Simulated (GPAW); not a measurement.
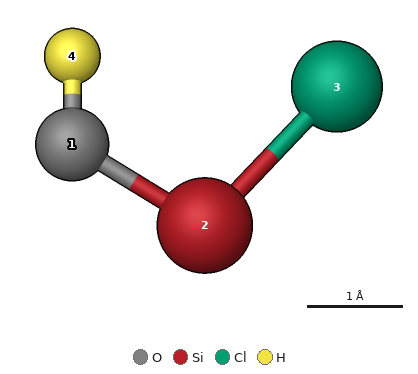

The structure as given in the input (ball-and-stick view, seen at a tilt; atoms are numbered from 1 in the order of the input).

**SiHClO: property calculation**

SiHClO, computed with PBE/real-space grid, RKS, scalar-relativistic datasets (GPAW 26.7.0).

The geometry comes from this level: PBE0-D4/def2-TZVP.

What the program printed:
```
__  _  _
 | _ |_)|_||  |
 |__||  | ||/\| - 26.7.0

units:  Angstrom and eV
cores:  1
OpenMP: False

Versions:
  Python: 3.12.14
  ASE:    3.29.0
  Numpy:  2.5.5
  Scipy:  1.18.1
  Libxc:  7.0.0

        _gpaw.cpython-312-x86_64-linux-gnu.so

Input parameters:
  mode=FD(),
  h=0.18,
  maxiter=150,
  xc=XC(name='PBE')

Diagonalizing LCAO Hamiltonian
Converting LCAO to fd mode
        .---------------------------.
       /|                           |
      / |                           |
     /  |                           |
    /   |                           |
   /    |                           |
  /     |                           |
 *      |                           |
 |      |             Cl            |
 |      |      H                    |
 |      |       O   Si              |
 |      .---------------------------.
 |     /                           /
 |    /                           /
 |   /                           /
 |  /                           /
 | /                           /
 |/                           /
 *---------------------------*

Atoms  # Å, Bohr magnetons
|   | symbol |        x |        y |        z |    initial magnetic moments |
|---|--------|----------|----------|----------|-----------------------------|
| 0 |      O | 4.986891 | 4.500000 | 4.500000 | ( 0.0000,  0.0000,  0.0000) |
| 1 |     Si | 6.623600 | 4.500000 | 4.500000 | ( 0.0000,  0.0000,  0.0000) |
| 2 |     Cl | 7.036442 | 6.569695 | 4.500000 | ( 0.0000,  0.0000,  0.0000) |
| 3 |      H | 4.500000 | 5.330646 | 4.500377 | ( 0.0000,  0.0000,  0.0000) |

Unit cell  # Å
| periodic |         x |         y |        z |   lengths |    angles |
|----------|-----------|-----------|----------|-----------|-----------|
|       no | 11.536442 |  0.000000 | 0.000000 | 11.536442 | 90.000000 |
|       no |  0.000000 | 11.069695 | 0.000000 | 11.069695 | 90.000000 |
|       no |  0.000000 |  0.000000 | 9.000377 |  9.000377 | 90.000000 |

Number of symmetries: 1
Symmetry operations  # r_c * U_cc + t_c -> r_c
|   | kind |            matrix            |
|---|------|------------------------------|
| 0 |  E   |  1, 0, 0,  0, 1, 0,  0, 0, 1 |

BZ-sampling:
  Number of BZ points: 1
  Number of IBZ points: 1

  Monkhorst-Pack size: [1, 1, 1]
  Monkhorst-Pack shift: [0, 0, 0]

K-points  # in reciprocal-cell coordinates
|   |                                coordinates |     weight |
|---|--------------------------------------------|------------|
| 0 | (  0.00000000,   0.00000000,   0.00000000) | 1.00000000 |

Uniform wave function grid shape: (np.int64(63), np.int64(59), np.int64(51))
Spin-components: 1 (collinear spins)
Bands:           13
Projectors:      18
Spin-degeneracy: 2
Datatype:        float64

  Storage: CPU
  Wave functions: 19_714_968 bytes (19_714_968 per core)

Parallelization:
  kpt:    1
  domain: 1
  band:   1

Density:
  Valence electrons: 18.0
  Components: 1
  Grid points: [64 60 52]
  Charge: 0.0  # |e|

Potential:
  Grid points: [64 60 52]

species:
  O:
    name:    Oxygen
    Z:       8.0
    valence: 6
    core:    2
    charge:  0.0  # [|e|]
    file:    O.PBE.gz
    compensation charges:
      type: gauss
      rc: 0.21  # [Å]
      lmax: 2
    cutoffs:
      filter: 1.17  # [Å]
      core: 0.83  # [Å]
    projectors
    | kind |    occ | energy [eV] | rcut [Å] |
    |------|--------|-------------|----------|
    |   2s |  2.000 |     -23.961 |    0.688 |
    |   2p |  4.000 |      -9.029 |    0.598 |
    |    s |        |       3.251 |    0.688 |
    |    p |        |      18.182 |    0.598 |
    |    d |        |       0.000 |    0.619 |

    Using partial waves for O as LCAO basis

  Si:
    name:    Silicon
    Z:       14.0
    valence: 4
    core:    10
    charge:  0.0  # [|e|]
    file:    Si.PBE.gz
    compensation charges:
      type: gauss
      rc: 0.33  # [Å]
      lmax: 2
    cutoffs:
      filter: 1.86  # [Å]
      core: 2.06  # [Å]
    projectors
    | kind |    occ | energy [eV] | rcut [Å] |
    |------|--------|-------------|----------|
    |   3s |  2.000 |     -10.812 |    1.058 |
    |   3p |  2.000 |      -4.081 |    1.058 |
    |    s |        |      16.399 |    1.058 |
    |    p |        |      23.130 |    1.058 |
    |    d |        |       0.000 |    1.058 |

    Using partial waves for Si as LCAO basis

  Cl:
    name:    Chlorine
    Z:       17.0
    valence: 7
    core:    10
    charge:  0.0  # [|e|]
    file:    Cl.PBE.gz
    compensation charges:
      type: gauss
      rc: 0.25  # [Å]
      lmax: 2
    cutoffs:
      filter: 1.40  # [Å]
      core: 1.49  # [Å]
    projectors
    | kind |    occ | energy [eV] | rcut [Å] |
    |------|--------|-------------|----------|
    |   3s |  2.000 |     -20.689 |    0.794 |
    |   3p |  5.000 |      -8.594 |    0.794 |
    |    s |        |       6.523 |    0.794 |
    |    p |        |      18.617 |    0.794 |
    |    d |        |       0.000 |    0.794 |

    Using partial waves for Cl as LCAO basis

  H:
    name:    Hydrogen
    Z:       1.0
    valence: 1
    core:    0
    charge:  0.0  # [|e|]
    file:    H.PBE.gz
    compensation charges:
      type: gauss
      rc: 0.15  # [Å]
      lmax: 2
    cutoffs:
      filter: 0.85  # [Å]
      core: 0.53  # [Å]
    projectors
    | kind |    occ | energy [eV] | rcut [Å] |
    |------|--------|-------------|----------|
    |   1s |  1.000 |      -6.494 |    0.476 |
    |    s |        |      20.717 |    0.476 |
    |    p |        |       0.000 |    0.476 |

    Using partial waves for H as LCAO basis

Reference energy: -22494.636109  # eV

eigensolver:
  PPCG
  Converge bands: occupied
  niter=2

density mixing:
  MSR1-Mixer
  Pratt-step length: 0.05
  Maximum mixing coefficient: 0.75
  Old densities: 10
  SVD Regularization: 0.005
  Good broyden scale: 1.0
  Trust region scale: 1.0
  Backstep threshold: 4.0
  History deletion threshold: 6.0
  Fourier metric: weight=20.0, sigma=0.015

occupation numbers:
  # Zero width

FastPoissonSolver using
    Stencil: 6*3+1=19 point O(h^6) finite-difference Laplacian
    FFT axes: []
    FST axes: [np.int64(2), np.int64(1), np.int64(0)]

xc functional:
  name: PBE with 2 nearest neighbor stencil
interpolation: tri-quintic # 5. degree polynomial

Initialization done in: 1.859 s

convergence criteria:
- Maximum [total energy] change in last 3 cyles: 0.0005 eV / valence electron
- Maximum integral of absolute [dens]ity change: 0.0001 electrons / valence electron
- Maximum integral of absolute [eigenst]ate change: 4e-08 eV^2 / valence electron
maximum number of iterations: 150

SCF iterations
|iter     |     time |      energy | eigst |  dens |
|---------|----------|-------------|-------|-------|
|iter:   1| 00:00:03 |  -21.059429 | +0.90 |       |
|iter:   2| 00:00:04 |  -20.600760 | -0.12 | -0.83 |
|iter:   3| 00:00:05 |  -19.189958 | +0.26 | -0.88 |
|iter:   4| 00:00:06 |  -19.177645 | -0.44 | -1.34 |
|iter:   5| 00:00:07 |  -19.175297 | -1.44 | -1.62 |
|iter:   6| 00:00:08 |  -19.175518c| -2.27 | -2.21 |
|iter:   7| 00:00:09 |  -19.175576c| -3.15 | -2.82 |
|iter:   8| 00:00:10 |  -19.175589c| -3.88 | -3.26 |
|iter:   9| 00:00:11 |  -19.175591c| -4.60 | -3.94 |
|iter:  10| 00:00:12 |  -19.175591c| -5.24 | -4.35c|
|iter:  11| 00:00:14 |  -19.175591c| -5.89 | -4.83c|
|iter:  12| 00:00:14 |  -19.175591c| -6.52 | -5.12c|
|iter:  13| 00:00:15 |  -19.175591c| -7.17 | -5.65c|
|iter:  14| 00:00:16 |  -19.175591c| -7.46c| -5.90c|

Converged in 14 steps
SCF loop duration: 14.210 s (1.015 s/step)
Energy contributions relative to reference atoms: (reference = -22494.636109)

Energy contributions:
  Kinetic:          23.754733
  Coulomb:         -26.048074
  Zero:              0.635389
  External:          0.000000
  Xc:              -17.517639
  Entropy:           0.000000
  Spinorbit:         0.000000
  ----------------------------
  Free energy:     -19.175591
  Extrapolated:    -19.175591

dipole moment: (-0.192951, 0.011905, 0.000129)  # |e|*Ang

Fermi level: -4.741
Eigenvalues  # (at kpt = [0.000, 0.000, 0.000])
| band index |      eig [eV] | occ [0-2] |
|------------|---------------|-----------|
|          0 |       -25.855 |     2.000 |
|          1 |       -20.590 |     2.000 |
|          2 |       -14.376 |     2.000 |
|          3 |       -11.398 |     2.000 |
|          4 |        -9.399 |     2.000 |
|          5 |        -9.323 |     2.000 |
|          6 |        -8.155 |     2.000 |
|          7 |        -7.940 |     2.000 |
|          8 |        -6.589 |     2.000 |
|          9 |        -2.893 |     0.000 |
|         10 |        -0.931 |     0.000 |
|         11 |        -0.476 |     0.000 |
|         12 |         0.336 |     0.000 |

Gap: 3.696 eV
Transition (v -> c):
  (s=0, k=0, n=8, [0.00, 0.00, 0.00]) -> (s=0, k=0, n=9, [0.00, 0.00, 0.00])
No difference between direct/indirect transitions
vacuum-level: 0.000  # V
Energy = -19.17559 eV

Forces  # eV/Ang
|        x |        y |        z |
|----------|----------|----------|
| -0.62507 | -0.49377 |  0.00030 |  # O    0
|  0.76516 | -0.30161 | -0.00023 |  # Si   1
|  0.10317 |  0.31706 |  0.00012 |  # Cl   2
| -0.30925 |  0.47536 | -0.00001 |  # H    3

Force computation time: 0.043  # s
Forces (eV/Ang)
O    -0.6251   -0.4938    0.0003
Si    0.7652   -0.3016   -0.0002
Cl    0.1032    0.3171    0.0001
H    -0.3093    0.4754   -0.0000
Dipole                  0.929 D
HOMO: -6.589 eV
LUMO = -2.893 eV
Gap = 3.696 eV
```

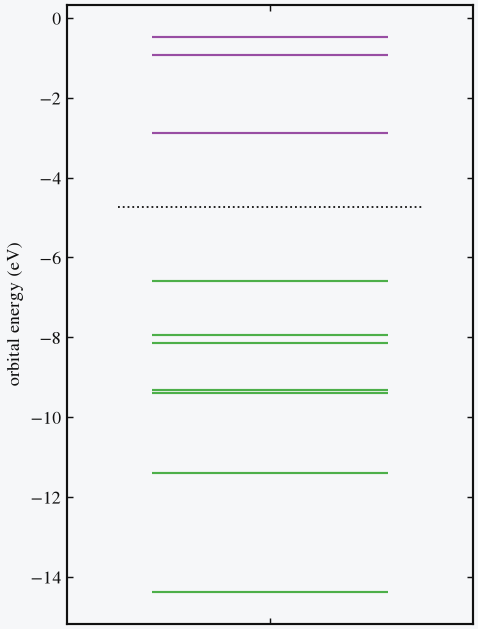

Orbital energies near the frontier; the dotted line parts filled from empty levels, and levels within 0.02 eV of each other stand side by side. Highest filled −6.59 eV, lowest empty −2.89 eV, 3.70 eV apart.

This output came from the following input.

Input file (run.py):
```python
import numpy as np
from ase.io.zmatrix import parse_zmatrix
from ase.units import Debye
from gpaw import GPAW

# Structure
atoms = parse_zmatrix("""
O
Si 1 1.636709
Cl 2 2.110468 1 101.28075
H 1 0.962827 2 120.37708 3 -0.02597
""")
atoms.center(vacuum=4.5)

# DFT calculator
calculator = GPAW(mode='fd', xc='PBE', maxiter=150, h=0.18, txt='-')
atoms.calc = calculator

energy = atoms.get_potential_energy()
print(f'Energy = {energy:.5f} eV')
forces = atoms.get_forces()
print('Forces (eV/Ang)')
for symbol, f in zip(atoms.symbols, forces):
    print(f'{symbol:2} {f[0]:9.4f} {f[1]:9.4f} {f[2]:9.4f}')
dipole = atoms.get_dipole_moment() / Debye
print(f'Dipole                  {np.linalg.norm(dipole):.3f} D')
homo, lumo = calculator.get_homo_lumo()
print(f'HOMO: {homo:.3f} eV')
print(f'LUMO = {lumo:.3f} eV')
print(f'Gap = {lumo - homo:.3f} eV')
```

Launched with:
```bash
python run.py
```

Summary:

- outcome: converged
- energy relative to the program's reference atoms: −19.1756 eV
- largest force: 0.822 eV/Å
- HOMO: −6.59 eV
- LUMO: −2.89 eV
- dipole moment: 0.93 D
- hardware: 1 thread of Intel Xeon (Granite Rapids), 16 GiB of memory available, shared host
- wall time: 17 s
- peak memory: 0.51 GiB
